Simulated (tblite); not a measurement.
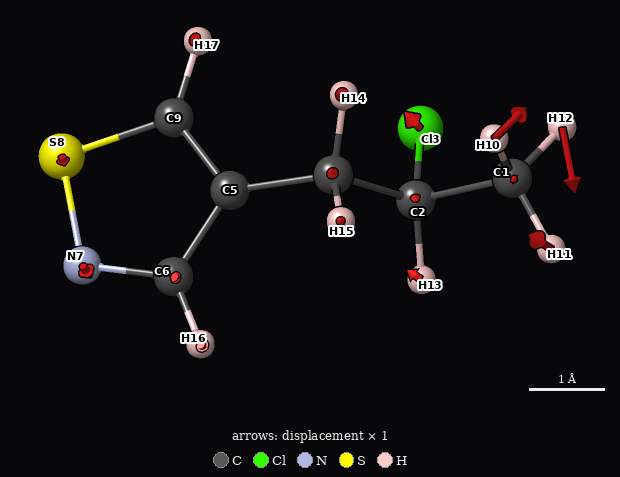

This is a relaxation of C₆H₈ClNS. The starting structure is drawn; red arrows show the displacements, at their true length. The two geometries are superimposed by the best rigid fit.

The picture is a ball-and-stick view, seen at a tilt.

The calculation used GFN2-xTB geometry optimisation, gas phase (tblite). 

**Atoms of which element are displaced furthest, and by how much?**

Hydrogen: up to 0.96 Å, against 0.39 Å for chlorine.

**Describe the change and its energy.**

An H atom moves most after the best rigid fit: 0.96 Å. Largest moves by element: H 0.96 Å, Cl 0.39 Å, N 0.30 Å, S 0.18 Å, C 0.17 Å. Near-neighbour distances that change, for instance: C–S 1.637 → 1.711 Å, C–C 1.480 → 1.530 Å, C–H 1.128 → 1.087 Å, C–N 1.342 → 1.305 Å. Among the angles between lasting bonds that change: Cl–C–C 116.0° → 108.8°, C–C–H 116.8° → 110.2°, N–C–H 124.7° → 118.6°. Groups turn about C–C by about 50°. Over 100 geometry steps the energy falls by 0.676 eV.

Cost: the GFN2-xTB geometry optimisation behind this (17 atoms in its input) took 2.7 s of wall time on one thread of Intel Xeon Platinum 8259CL, with a peak memory of 0.18 GiB. The host was shared with other jobs, which can slow a run.
